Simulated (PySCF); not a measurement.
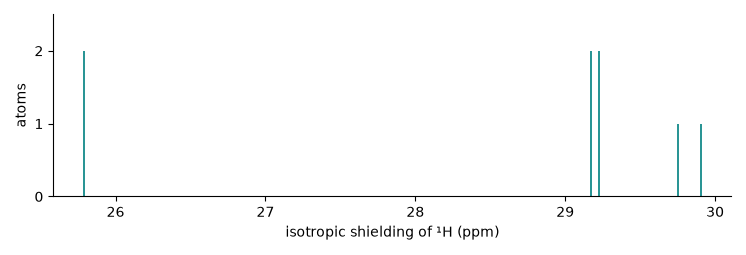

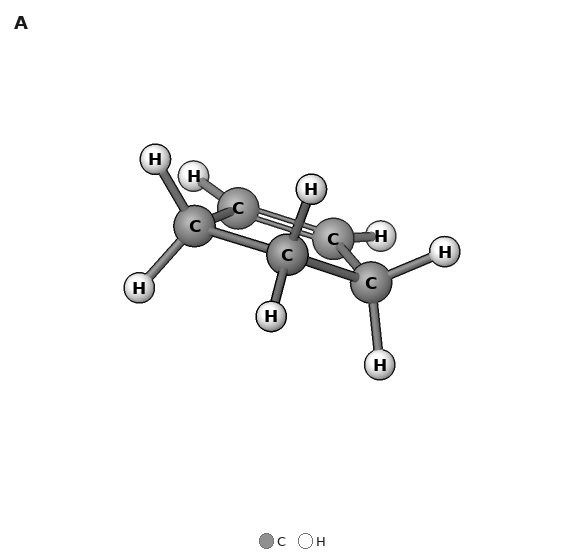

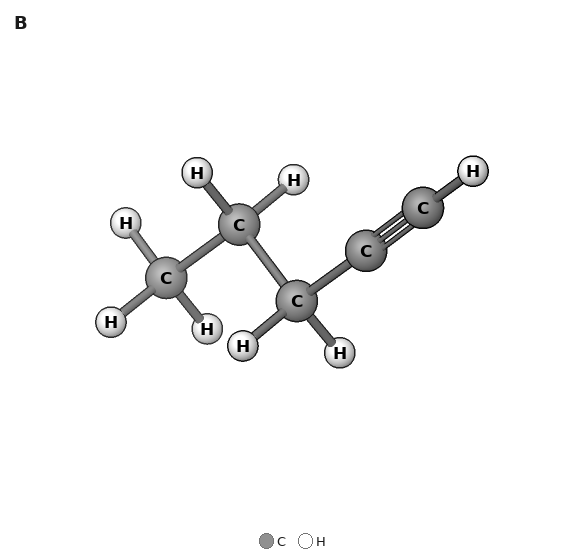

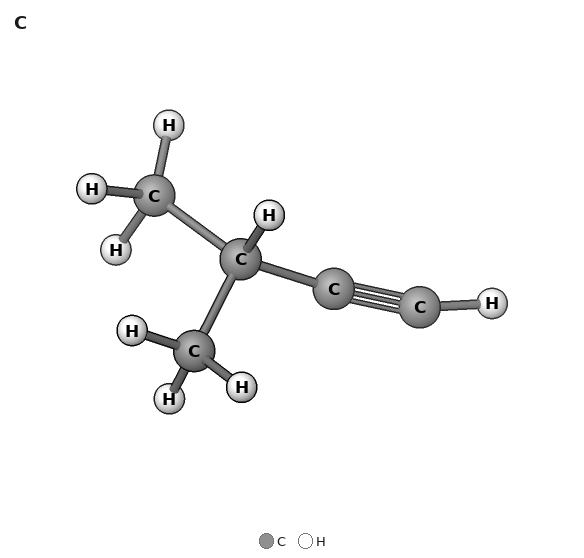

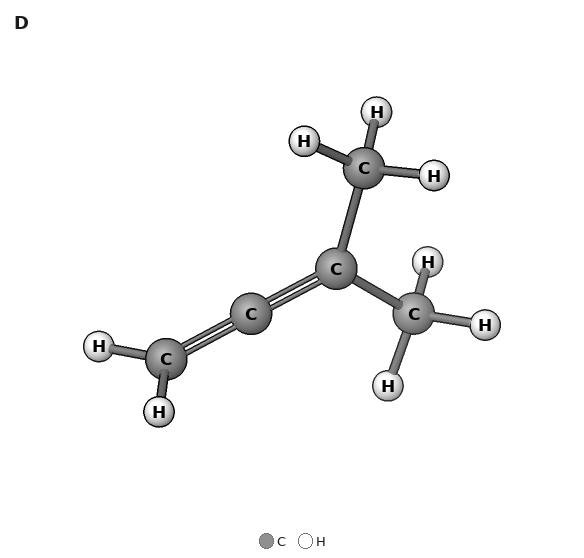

The sticks are computed shieldings of one of the molecules, for one fixed geometry (GFN2-xTB) with near-equal lines merged to their mean. Low shielding means a high chemical shift. Method: GIAO PBE0/pcSseg-1 NMR shielding, non-relativistic, gas phase (PySCF 2.14.0).

> Which molecule gives this pattern?

A, `C1=CCCC1`. Its 8 H atoms give lines at 25.79 (2 atoms), 29.17 (2 atoms), 29.23 (2 atoms), 29.75, 29.90 ppm.

Cost: 4 timed runs behind this (PBE0/pcSseg-1 NMR shielding; inputs of 13 atoms) took 8.6 to 12 s of wall time each, on one thread (processor not recorded).
